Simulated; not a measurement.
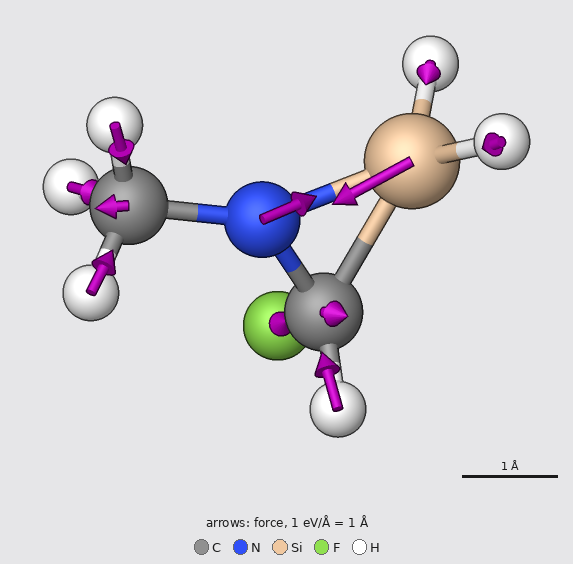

Starting geometry of C2H6FNSi with the computed forces as purple arrows. The picture is a ball-and-stick view, seen at a tilt.

The start comes from PBE-D4/def2-SVP.

Level of theory: RKS PBE0-D4/def2-TZVP. (force threshold 0.005 eV/Å; at most 150 steps)

What follows when this structure is relaxed?

Answer. It isn't relaxed: the largest force vector, on the Si atom, is 0.96 eV/Å. The final displacements have little in common with the starting forces (cosine between the two patterns 0.20). The atom that moves furthest after the best rigid fit is an H atom (0.37 Å). Largest moves by element: H 0.37 Å, N 0.31 Å, F 0.16 Å, C 0.10 Å, Si 0.03 Å. Some distances before and after: C–Si 1.893 → 1.853 Å, N–Si 1.730 → 1.691 Å, H–Si 1.501 → 1.481 Å, C–H 1.108 → 1.091 Å. Bond angles that change, for instance: C–Si–H 127.0° → 122.0°, C–Si–H 117.9° → 122.6°, Si–C–F 118.2° → 122.2°. The energy falls by 7.46 kJ/mol in 14 accepted moves (16 points after the start). The largest force component goes from 0.89 to 0.0045 eV/Å. The line search rejected the trial steps at points 3, 13 of the run, counted from 0.

Run time: the PBE0-D4/def2-TZVP relaxation behind this (11 atoms in its input) took 57 s (wall time) on 4 threads of Arm Neoverse V1. Command: `dft run in.yaml --threads 4 --pin off --events-out ev --progress --plain --max-ram 10444MiB`. The host was shared, and the program was a development build.
